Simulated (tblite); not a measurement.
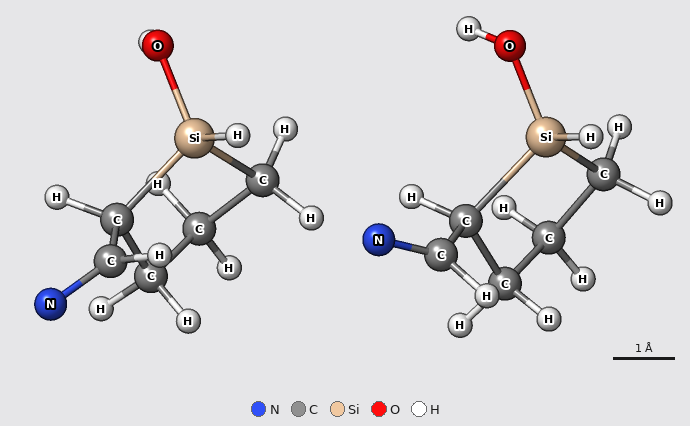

Two geometries of C5H10NOSi (multiplicity 2), drawn at one scale. One is the start of a relaxation, the other its converged end. Style: ball-and-stick. Shown from a free direction.

Method: GFN2-xTB geometry optimisation, gas phase in tblite 0.8.0. 

**Which of the two is the end point?**

The right one is the relaxed one. The energy falls by 0.723 eV in 111 geometry steps. The N atom moves most after the best rigid fit: 1.12 Å. By element the largest moves are N 1.12 Å, H 0.91 Å, O 0.39 Å, C 0.27 Å, Si 0.11 Å. Some distances before and after: O–Si 1.691 → 1.622 Å, C–Si 1.862 → 1.927 Å, H–O 1.004 → 0.954 Å, C–N 1.271 → 1.221 Å. Bond angles that change, for instance: Si–O–H 108.6° → 123.9°, C–C–Si 97.5° → 105.7°, O–Si–H 110.1° → 101.9°. Among other motions, torsion angles change about C–C by about 55°, O–Si by about 35°.

Run time: the GFN2-xTB geometry optimisation behind this (18 atoms in its input) took 0.86 s (wall time) on one thread of Arm Neoverse V1, with a peak memory of 0.18 GiB. The host was shared with other jobs, which can slow a run.
